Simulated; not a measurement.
## Electronic structure of C2H3MgSi (doublet) in real space

```xyz
7

C     1.6376    0.1658   -0.2848
C     2.0006    1.3309   -0.2691
Mg   -0.7683   -1.4284    1.8477
Si    0.9784   -1.5545   -0.1688
H     2.3346    2.3521   -0.2732
H     0.3921   -1.9047   -1.5028
H     2.1436   -2.4711    0.0499
```

Geometry: B3LYP-D3(BJ)/def2-SVP.

Level of theory: isolated molecule in a Gaussian basis; Kohn-Sham density functional theory, functional PBE0.

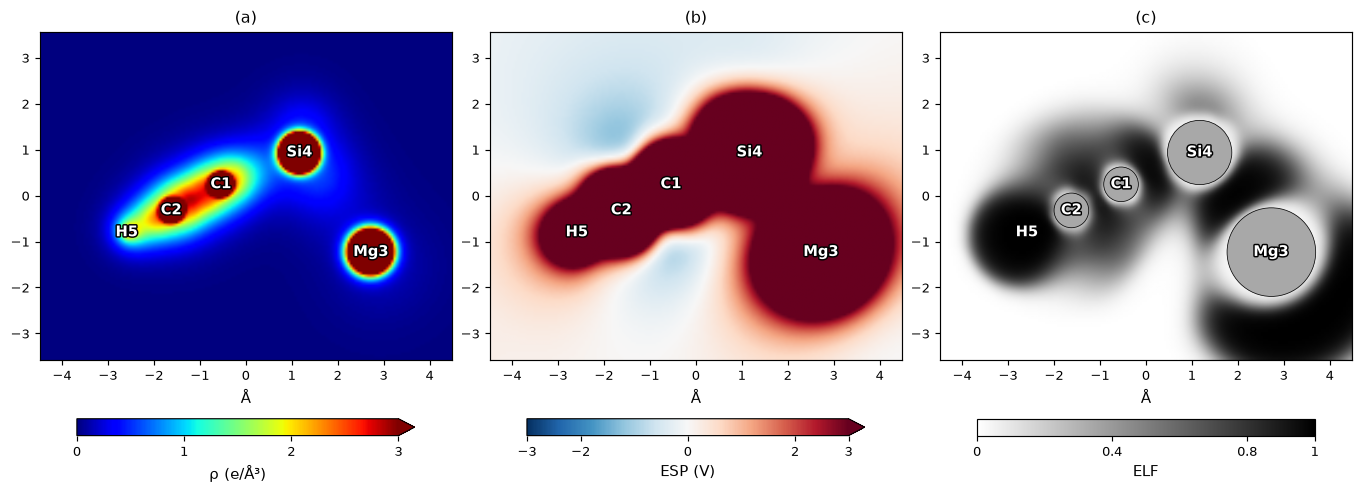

Figure 1. (a) total electron density; (b) molecular electrostatic potential; (c) electron localisation function on the plane of atoms C1, Si4 and Mg3. Grey discs cover the atomic cores in the ELF map.

Question: What do the fields say about this system?

Answer:
- The section cuts through C, Mg, Si and H sites.
- C–C (1.22 Å): the density is about 2.8 e/Å³ at the midpoint; the ELF peaks at about 0.85 between the atoms: a short, multiple covalent bond.
- C–Si (1.85 Å): ρ at the midpoint is about 0.93 e/Å³; the ELF peaks at about 0.95 between the atoms, as expected for a shared electron pair.
- Mg–Si (2.67 Å): the density is about 0.32 e/Å³ at the midpoint; the ELF peaks at about 1 in the valence shell of Si, 1.2 Å from its nucleus, and is about 1 at the midpoint.
- C–H (1.07 Å): ρ at the midpoint is about 2.1 e/Å³; the ELF climbs to about 1 towards the hydrogen, as it does in any bond to H (a covalent bond by its length).
- In this plane, outside the dense part of the molecule, the potential is most negative (−1.2 V) near C1.

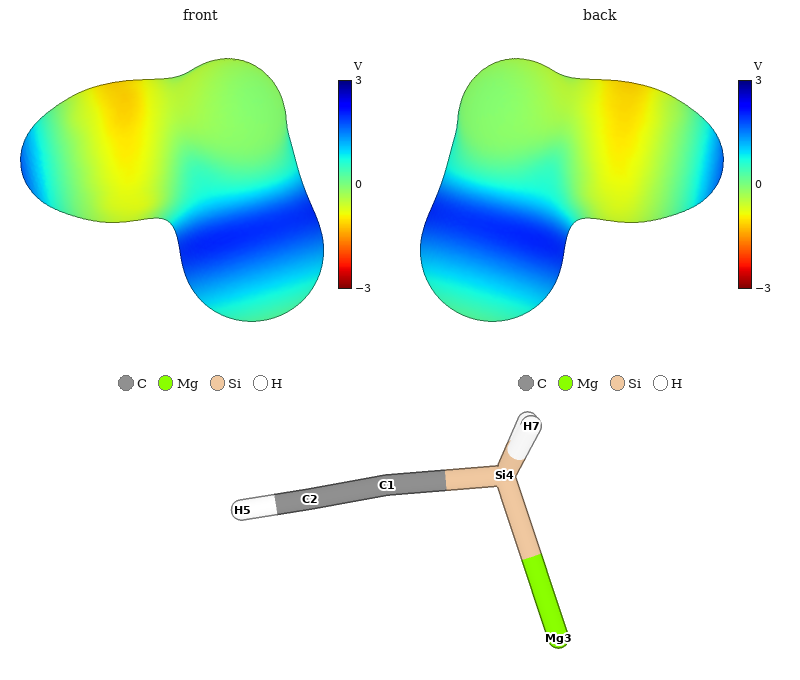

Figure 2. The molecular electrostatic potential painted on the density surface at 0.002 e/bohr³, seen from the front and from behind; the colour scale runs from red (negative) to blue (positive). The bare structure is drawn below in the same view.

Question: Describe the electrostatic potential map.

Answer: The most negative region (about −1.1 V, or −25 kcal/mol for a unit charge) lies over C1 and C2, the most positive (about +2.0 V, or +46 kcal/mol for a unit charge) over Mg3.

Question: How polar is the molecule by this calculation?

Answer: Its dipole moment is 2.12 D.

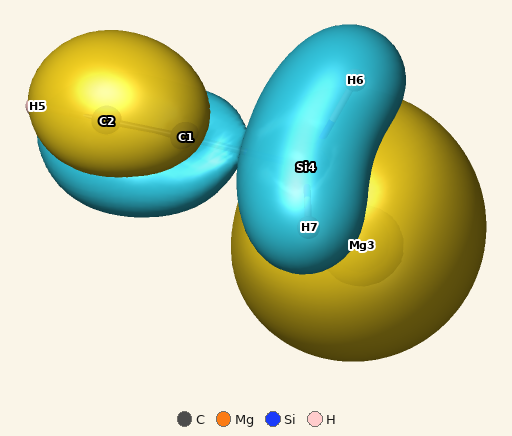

Figure 3. The HOMO (β) at ±0.06 Å⁻³ᐟ² (yellow and cyan are the two phases), seen at an oblique angle.

Question: What is the character of this orbital?

Answer: It lies mainly on Mg3 (about 35 %), Si4 (about 30 %), C2 (about 15 %) and C1 (about 10 %). Its energy is −6.74 eV.

The run behind this (7 atoms in its input) took 17 s of wall time on one thread of Arm Neoverse V1. The command was `dft run input.yaml --threads 1 --pin off --max-ram 2610MiB --events-out events.jsonl --progress --plain --runs-dir runs`. The host was shared with other jobs. The program was a development build.
